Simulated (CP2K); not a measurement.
# The O K edge of benzaldehyde in the gas phase

Benzaldehyde (C₇H₆O) as a free molecule: its O 1s excitations, computed by linear-response time-dependent DFT in CP2K (PBE with 45 % exact exchange, aug-cc-pVDZ basis) at a relaxed geometry; the core level is corrected by the GW2X method. Each line is drawn as a Gaussian of 0.4 eV full width. The dashed line marks the ionisation threshold.

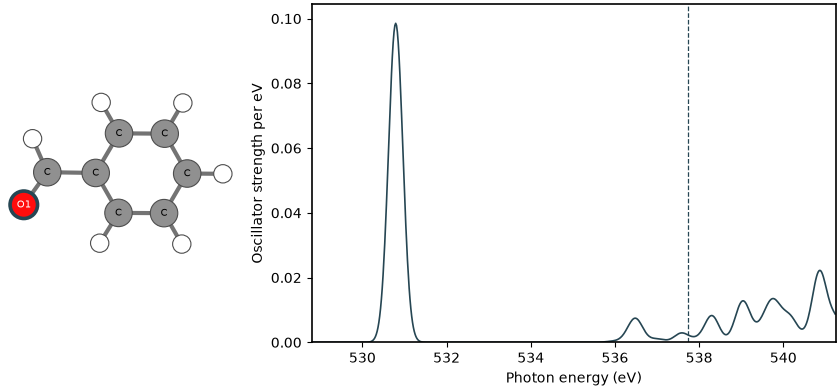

The first maximum lies at 530.8 eV, 7.0 eV below the threshold at 537.7 eV. Vibrations and relativity are left out; lines and thresholds can be off by up to about 3 eV. Lines above the threshold stand for a continuum and depend on the basis set.

Cost of the run (CP2K, core-level spectrum, PBEh(45%), all-electron, C7H6O, 14 atoms, basis aug-cc-pVDZ): 21 s of wall time on 4 threads of Arm Neoverse V2, shared host.
